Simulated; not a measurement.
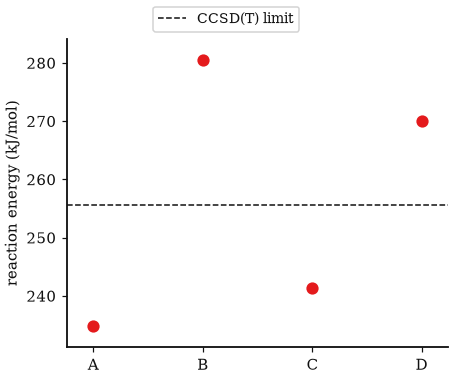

Electronic reaction energy of SiNH₄I (N[SiH2]I) → HI (I) + SiNH₃ (N[SiH]) [singlet] (SMILES in brackets) at several levels (functionals in def2-TZVPP unless a basis is named), isolated molecules at PBE0-D4 triple-zeta geometries, minima by their frequencies, no zero-point or thermal terms. The line is frozen-core CCSD(T) at the basis limit (MP2 extrapolated from triple and quadruple zeta, plus CCSD(T) less MP2 in a smaller set). The distance of SCS-MP2/def2-SVP and CCSD(T)/def2-TZVPP to the limit includes basis error. Core potentials past Kr. The limit lies 14.2 kJ/mol from CCSD(T)/def2-TZVPP, so the line itself is uncertain by a part of that.

> The letters stand for CCSD(T)/def2-TZVPP, MP2/def2-limit, SCS-MP2/def2-SVP and r2SCANh-D4. Which is which?

A: SCS-MP2/def2-SVP (234.8 kJ/mol); B: MP2/def2-limit (280.5 kJ/mol); C: CCSD(T)/def2-TZVPP (241.3 kJ/mol); D: r2SCANh-D4 (270.1 kJ/mol).

Note: outer-core shells are correlated without core-valence functions, which makes the correlated values less sure; spin-orbit coupling is left out, and with I it can shift these values.
